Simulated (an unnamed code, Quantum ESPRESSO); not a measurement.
# Quantum ESPRESSO and the unnamed code on the carriers of CsCuCl2 (invented, started as alpha-NaFeO2)

How far can the band-edge numbers of CsCuCl2 (invented, started as alpha-NaFeO2) be trusted? Compute them twice, with different programs.

Calculated with Quantum ESPRESSO 7.5 and the unnamed code; DFT PBE, scalar-relativistic, plane waves, GBRV ultrasoft pseudopotentials, in the first sound run; inputs show where later runs differ.

### Step 1. Starting point

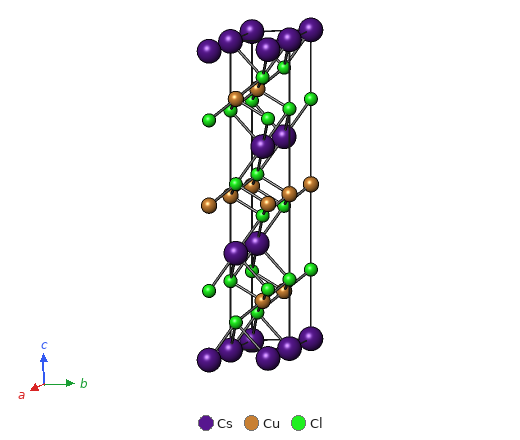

Start, viewed slightly off an axis; caesium purple, copper orange, chlorine green. 2×1×1 cells are drawn. This picture shows the conventional cell, with its axes. Bonds to atoms that aren't drawn are left out. Some periodic images of atoms are drawn too.

### Step 2. Ground state, Quantum ESPRESSO

The self-consistent density of the unstrained cell, on which its band runs build.

File scf.in:

```
 &control
    calculation='scf',
    prefix='x',
    outdir='./tmp',
    pseudo_dir='./pseudo',
    tprnfor=.true.,
    tstress=.true.,
 /
 &system
    ibrav=0,
    nat=4,
    ntyp=3,
    ecutwfc=45.0,
    ecutrho=270.0,
    occupations='fixed',
    nbnd=23,
 /
 &electrons
    conv_thr=1.0d-12,
    mixing_beta=0.7,
    electron_maxstep=100,
 /
ATOMIC_SPECIES
 Cs    132.9055  Cs.upf
 Cu     63.5460  Cu.upf
 Cl     35.4500  Cl.upf
CELL_PARAMETERS angstrom
     2.064596503    1.191995347    7.234960367
    -2.064596503    1.191995347    7.234960367
     0.000000000   -2.383990694    7.234960367
ATOMIC_POSITIONS crystal
 Cs     0.000000000   0.000000000   0.000000000
 Cu     0.500000000   0.500000000   0.500000000
 Cl     0.223806600   0.223806600   0.223806600
 Cl     0.776193400   0.776193400   0.776193400
K_POINTS automatic
 6 6 6 0 0 0
```

Run with:

```bash
> OMP_NUM_THREADS=1 mpirun -n 4 pw.x -nk 4 -in scf.in > scf.out
```

What it wrote:

```text
Program PWSCF v.7.5

     This program is part of the open-source Quantum ESPRESSO suite
     for quantum simulation of materials; please cite
         "P. Giannozzi et al., J. Phys.:Condens. Matter 21 395502 (2009);
         "P. Giannozzi et al., J. Phys.:Condens. Matter 29 465901 (2017);
         "P. Giannozzi et al., J. Chem. Phys. 152 154105 (2020);
     in publications or presentations arising from this work. More details at

     Message from routine setup:
     using ibrav=0 with symmetry is DISCOURAGED, use correct ibrav instead

     G-vector sticks info
     --------------------
     sticks:   dense  smooth     PW     G-vecs:    dense   smooth      PW
     Sum        2337    1551    485                54101    29387    5133

     Using Slab Decomposition

     bravais-lattice index     =            0
     lattice parameter (alat)  =      14.3952  a.u.
     unit-cell volume          =     720.9311 (a.u.)^3
     number of atoms/cell      =            4
     number of atomic types    =            3
     number of electrons       =        42.00
     number of Kohn-Sham states=           23
     kinetic-energy cutoff     =      45.0000  Ry
     charge density cutoff     =     270.0000  Ry
     scf convergence threshold =      1.0E-12
     mixing beta               =       0.7000
     number of iterations used =            8  plain     mixing
     Exchange-correlation=  SLA  PW   PBX  PBC
                           (   1   4   3   4   0   0   0)

     celldm(1)=  14.395207  celldm(2)=   0.000000  celldm(3)=   0.000000
     celldm(4)=   0.000000  celldm(5)=   0.000000  celldm(6)=   0.000000

     crystal axes: (cart. coord. in units of alat)
               a(1) = (   0.271029   0.156479   0.949767 )
               a(2) = (  -0.271029   0.156479   0.949767 )
               a(3) = (   0.000000  -0.312958   0.949767 )

     reciprocal axes: (cart. coord. in units 2 pi/alat)
               b(1) = (  1.844819  1.065107  0.350963 )
               b(2) = ( -1.844819  1.065107  0.350963 )
               b(3) = (  0.000000 -2.130214  0.350963 )

     PseudoPot. # 1 for Cs read from file:
     ./pseudo/Cs.upf
     Pseudo is Ultrasoft + core correction, Zval =  9.0
     Using radial grid of  905 points,  6 beta functions with:
                l(1) =   0
                l(2) =   0
                l(3) =   1
                l(4) =   1
                l(5) =   2
                l(6) =   2
     Q(r) pseudized with  6 coefficients,  rinner =    1.500   1.500   1.500
                                                       1.500   1.500

     PseudoPot. # 2 for Cu read from file:
     ./pseudo/Cu.upf
     Pseudo is Ultrasoft + core correction, Zval = 19.0
     Using radial grid of  867 points,  6 beta functions with:
                l(1) =   0
                l(2) =   0
                l(3) =   1
                l(4) =   1
                l(5) =   2
                l(6) =   2
     Q(r) pseudized with  8 coefficients,  rinner =    1.150   1.150   1.150
                                                       1.150   1.150

     PseudoPot. # 3 for Cl read from file:
     ./pseudo/Cl.upf
     Pseudo is Ultrasoft + core correction, Zval =  7.0
     Using radial grid of  909 points,  6 beta functions with:
                l(1) =   0
                l(2) =   0
                l(3) =   1
                l(4) =   1
                l(5) =   2
                l(6) =   2
     Q(r) pseudized with  8 coefficients,  rinner =    1.300   1.300   1.300
                                                       1.300   1.300

     atomic species   valence    mass     pseudopotential
     Cs                9.00   132.90550     Cs( 1.00)
     Cu               19.00    63.54600     Cu( 1.00)
     Cl                7.00    35.45000     Cl( 1.00)

     12 Sym. Ops., with inversion, found

   Cartesian axes

     site n.     atom                  positions (alat units)
         1        Cs     tau(   1) = (   0.0000000   0.0000000   0.0000000  )
         2        Cu     tau(   2) = (   0.0000000   0.0000000   1.4246506  )
         3        Cl     tau(   3) = (   0.0000000   0.0000000   0.6376924  )
         4        Cl     tau(   4) = (   0.0000000  -0.0000000   2.2116089  )

     number of k points=    32
                       cart. coord. in units 2pi/alat
        k(    1) = (   0.0000000   0.0000000   0.0000000), wk =   0.0092593
        k(    2) = (   0.0000000  -0.3550357   0.0584939), wk =   0.0555556
        k(    3) = (   0.0000000  -0.7100713   0.1169877), wk =   0.0555556
        k(    4) = (   0.0000000   1.0651070  -0.1754816), wk =   0.0277778
        k(    5) = (  -0.3074699  -0.1775178   0.1169877), wk =   0.0555556
        k(    6) = (  -0.3074699  -0.5325535   0.1754816), wk =   0.1111111
        k(    7) = (  -0.3074699   1.2426248  -0.1169877), wk =   0.1111111
        k(    8) = (  -0.3074699   0.8875891  -0.0584939), wk =   0.1111111
        k(    9) = (  -0.3074699   0.5325535   0.0000000), wk =   0.0555556
        k(   10) = (  -0.6149398  -0.3550357   0.2339755), wk =   0.0555556
        k(   11) = (  -0.6149398   1.4201426  -0.0584939), wk =   0.1111111
        k(   12) = (  -0.6149398   1.0651070  -0.0000000), wk =   0.0555556
        k(   13) = (   0.9224097   0.5325535  -0.3509632), wk =   0.0277778
        k(   14) = (  -0.0000000   0.0000000   0.1754816), wk =   0.0185185
        k(   15) = (  -0.0000000  -0.3550357   0.2339755), wk =   0.0555556
        k(   16) = (  -0.0000000   1.4201426  -0.0584939), wk =   0.0555556
[...]
k(   25) = (   1.2298796  -0.0000000  -0.1754816), wk =   0.0555556
        k(   26) = (   0.9224097   0.5325535  -0.1754816), wk =   0.0555556
        k(   27) = (  -0.0000000   0.0000000   0.3509632), wk =   0.0185185
        k(   28) = (  -0.0000000   1.7751783   0.0584939), wk =   0.0555556
        k(   29) = (  -0.0000000   1.4201426   0.1169877), wk =   0.0555556
        k(   30) = (   1.5373495   0.8875891  -0.2339755), wk =   0.0555556
        k(   31) = (   1.5373495   0.5325535  -0.1754816), wk =   0.0555556
        k(   32) = (   0.0000000   0.0000000  -0.5264449), wk =   0.0092593

     Dense  grid:    54101 G-vectors     FFT dimensions: (  75,  75,  75)

     Smooth grid:    29387 G-vectors     FFT dimensions: (  64,  64,  64)

     Initial potential from superposition of free atoms

     starting charge      40.9606, renormalised to      42.0000

     negative rho (up, down):  3.109E-02 0.000E+00
     Starting wfcs are   34 randomized atomic wfcs

     per-process dynamical memory:    74.1 Mb

     Self-consistent Calculation

     iteration #  1     ecut=    45.00 Ry     beta= 0.70
[...]
estimated scf accuracy    <          1.9E-11 Ry

     iteration # 28     ecut=    45.00 Ry     beta= 0.70
     Davidson diagonalization with overlap
     ethr =  1.00E-13,  avg # of iterations =  1.0

     negative rho (up, down):  2.932E-02 0.000E+00

     total energy              =    -533.71043279 Ry
     estimated scf accuracy    <          5.4E-12 Ry

     iteration # 29     ecut=    45.00 Ry     beta= 0.70
     Davidson diagonalization with overlap
     ethr =  1.00E-13,  avg # of iterations =  1.2

     negative rho (up, down):  2.932E-02 0.000E+00

     End of self-consistent calculation

          k = 0.0000 0.0000 0.0000 (  3695 PWs)   bands (ev):

  -103.8108 -61.3170 -61.2418 -61.2418 -15.7272  -9.0845  -8.6535  -2.3649
    -2.0580  -2.0580   1.7671   2.7204   2.7204   3.5475   3.5475   3.9178
     5.7303   5.7303   5.8101   6.4139   6.4139   7.7192   9.3819

          k = 0.0000-0.3550 0.0585 (  3699 PWs)   bands (ev):

  -103.8108 -61.3170 -61.2418 -61.2418 -15.6898  -9.0291  -8.6349  -2.4057
    -2.3650  -2.1351   1.8650   2.6315   2.7043   3.0765   3.4342   3.7662
     5.7424   5.7995   5.8611   6.3205   6.3833   8.5033   9.7071

          k = 0.0000-0.7101 0.1170 (  3663 PWs)   bands (ev):

  -103.8108 -61.3170 -61.2418 -61.2418 -15.6134  -8.8891  -8.6285  -2.9516
    -2.3950  -2.2820   1.6345   2.2385   2.6555   2.9531   3.2518   3.5753
     5.7266   5.8474   5.8636   6.2131   6.3758   9.1457   9.4031

          k = 0.0000 1.0651-0.1755 (  3662 PWs)   bands (ev):

  -103.8108 -61.3170 -61.2418 -61.2418 -15.5742  -8.7732  -8.6721  -3.1919
    -2.4057  -2.3522   1.5998   1.8298   2.6228   3.0454   3.1785   3.4640
     5.7112   5.8193   5.8649   6.2677   6.3974   8.8857   9.7522

          k =-0.3075-0.1775 0.1170 (  3694 PWs)   bands (ev):

  -103.8108 -61.3170 -61.2418 -61.2418 -15.6898  -9.0372  -8.6258  -2.3979
    -2.3769  -2.1356   1.9191   2.5676   2.7351   3.1228   3.3944   3.7005
     5.7441   5.7985   5.8598   6.3397   6.4041   8.5863   9.7254

          k =-0.3075-0.5326 0.1755 (  3667 PWs)   bands (ev):

  -103.8108 -61.3170 -61.2418 -61.2418 -15.6327  -8.9396  -8.6136  -2.7693
    -2.3963  -2.3045   1.7376   2.3791   2.5715   3.0574   3.2279   3.5912
     5.7751   5.8442   5.8600   6.2368   6.3184   9.3221   9.8907

          k =-0.3075 1.2426-0.1170 (  3670 PWs)   bands (ev):

  -103.8108 -61.3170 -61.2418 -61.2418 -15.5743  -8.7911  -8.6529  -3.0686
    -2.5295  -2.3839   1.5611   1.9690   2.4680   3.0537   3.1753   3.4937
     5.7388   5.8522   5.8815   6.2386   6.2924   9.5296   9.7609

          k =-0.3075 0.8876-0.0585 (  3662 PWs)   bands (ev):

  -103.8108 -61.3170 -61.2418 -61.2418 -15.5743  -8.7972  -8.6454  -3.0765
    -2.5244  -2.3923   1.4865   2.1245   2.5178   3.0491   3.1216   3.4355
     5.7399   5.8522   5.8799   6.2163   6.2856   9.5356   9.7217

          k =-0.3075 0.5326 0.0000 (  3678 PWs)   bands (ev):

[...]
5.7781   5.8460   5.8608   6.2490   6.2970   9.3314   9.8654

          k =-0.6149-0.3550 0.2340 (  3669 PWs)   bands (ev):

[...]
5.7139   5.8522   5.8639   6.2451   6.3653   9.1191   9.6710

          k =-0.6149 1.4201-0.0585 (  3675 PWs)   bands (ev):

[...]
5.7284   5.8502   5.8801   6.2155   6.3289   9.4836   9.8516

          k =-0.6149 1.0651-0.0000 (  3670 PWs)   bands (ev):

[...]
5.7193   5.8968   5.8971   6.2299   6.2678   9.9725  10.6762

          k = 0.9224 0.5326-0.3510 (  3682 PWs)   bands (ev):

[...]
5.6774   5.8147   5.8630   6.2012   6.3492   8.8700   9.4462

          k =-0.0000 0.0000 0.1755 (  3704 PWs)   bands (ev):

[...]
5.7314   5.7314   5.8106   6.4249   6.4249   7.9027   9.2978

          k =-0.0000-0.3550 0.2340 (  3692 PWs)   bands (ev):

[...]
5.7399   5.8000   5.8609   6.2880   6.3694   8.5706   9.5599

          k =-0.0000 1.4201-0.0585 (  3661 PWs)   bands (ev):

[...]
5.7181   5.8469   5.8631   6.2079   6.3535   9.1407   9.2624

          k =-0.0000 1.0651-0.0000 (  3680 PWs)   bands (ev):

[...]
k =-0.0000 0.7101 0.0585 (  3675 PWs)   bands (ev):

[...]
k =-0.3075-0.1775 0.2925 (  3686 PWs)   bands (ev):

[...]
k =-0.3075 1.5977 0.0000 (  3675 PWs)   bands (ev):

[...]
k =-0.3075 1.2426 0.0585 (  3670 PWs)   bands (ev):

[...]
k =-0.3075 0.8876 0.1170 (  3676 PWs)   bands (ev):

[...]
k = 1.2299 0.7101-0.2925 (  3673 PWs)   bands (ev):

[...]
k = 1.2299 0.3550-0.2340 (  3670 PWs)   bands (ev):

[...]
k = 1.2299-0.0000-0.1755 (  3670 PWs)   bands (ev):

[...]
5.7193   5.8969   5.8971   6.2304   6.2672   9.9727  10.6760

          k = 0.9224 0.5326-0.1755 (  3669 PWs)   bands (ev):

[...]
5.6862   5.8159   5.8636   6.2168   6.3610   8.8776   9.5224

          k =-0.0000 0.0000 0.3510 (  3653 PWs)   bands (ev):

[...]
5.7336   5.7336   5.8114   6.4468   6.4468   8.3434   9.1091

          k =-0.0000 1.7752 0.0585 (  3685 PWs)   bands (ev):

[...]
5.7387   5.7996   5.8595   6.2765   6.3763   8.7669   9.3789

          k =-0.0000 1.4201 0.1170 (  3663 PWs)   bands (ev):

  -103.8108 -61.3170 -61.2418 -61.2418 -15.6132  -8.9088  -8.6109  -2.9427
    -2.3628  -2.2833   1.5475   2.0113   2.7019   3.1643   3.2123   3.6870
     5.7070   5.8492   5.8630   6.2193   6.3373   9.1262   9.2978

          k = 1.5373 0.8876-0.2340 (  3677 PWs)   bands (ev):

  -103.8108 -61.3170 -61.2418 -61.2417 -15.6894  -9.0907  -8.5666  -2.3925
    -2.3771  -2.1365   1.9154   2.4049   2.7701   3.3392   3.3579   3.6347
     5.7403   5.7987   5.8581   6.2918   6.3970   8.9111   9.3497

          k = 1.5373 0.5326-0.1755 (  3674 PWs)   bands (ev):

  -103.8108 -61.3170 -61.2418 -61.2418 -15.6325  -8.9621  -8.5922  -2.7506
    -2.3780  -2.3093   1.7233   2.1473   2.5110   3.1876   3.2764   3.7106
     5.7660   5.8389   5.8576   6.2236   6.3582   9.3030   9.9974

          k = 0.0000 0.0000-0.5264 (  3660 PWs)   bands (ev):

  -103.8108 -61.3170 -61.2417 -61.2417 -15.7266  -9.1703  -8.5531  -2.4158
    -2.0592  -2.0592   2.1153   2.7837   2.7837   3.3608   3.4607   3.4607
     5.7347   5.7347   5.8115   6.4578   6.4578   8.7598   8.8633

     highest occupied, lowest unoccupied level (ev):     6.4578    7.7192

!    total energy              =    -533.71043279 Ry
     estimated scf accuracy    <          7.7E-14 Ry

     The total energy is the sum of the following terms:
     one-electron contribution =    -479.13158495 Ry
     hartree contribution      =     256.70599327 Ry
     xc contribution           =     -88.12991425 Ry
     ewald contribution        =    -223.15492686 Ry

     convergence has been achieved in  29 iterations

     negative rho (up, down):  2.932E-02 0.000E+00

     Forces acting on atoms (cartesian axes, Ry/au):

     atom    1 type  1   force =     0.00000000    0.00000000    0.00000000
     atom    2 type  2   force =     0.00000000    0.00000000    0.00000000
     atom    3 type  3   force =     0.00000000    0.00000000   -0.00001004
     atom    4 type  3   force =     0.00000000    0.00000000    0.00001004

     Total force =     0.000014     Total SCF correction =     0.000000

     Computing stress (Cartesian axis) and pressure

     negative rho (up, down):  2.932E-02 0.000E+00
          total   stress  (Ry/bohr**3)                   (kbar)     P=        0.16
   0.00000223   0.00000000   0.00000000            0.33        0.00        0.00
   0.00000000   0.00000223  -0.00000000            0.00        0.33       -0.00
   0.00000000  -0.00000000  -0.00000120            0.00       -0.00       -0.18

     Writing all to output data dir ./tmp/x.save/ :
     XML data file, charge density, pseudopotentials, collected wavefunctions

   JOB DONE.
```

It took 98 s on 4 MPI ranks of Arm Neoverse V1, shared host; peak memory 0.16 GiB.

Numbers from this step:

- free energy: -7261.5004 eV
- energy per atom: -1815.3751 eV
- volume per atom: 26.71 Å³
- pressure: 0.016 GPa
- gap on the ground-state mesh: 1.261 eV

At this level the gap is 1.26 eV on the k-mesh of the self-consistent run, which can miss the band edges.

[end of part 1 of 4]

[Launcher and loader lines and one remark on files are left out of these logs.]

[Logs are printed without paths, hosts, clocks, repeated set-up lines and the standing remarks that a program may print on its own settings, such as how far it seeks lower states.]

[Hosts, paths, dates, database ids (printed as entryN), source tags and the programs' standing remarks are cut or masked in the printed files.]
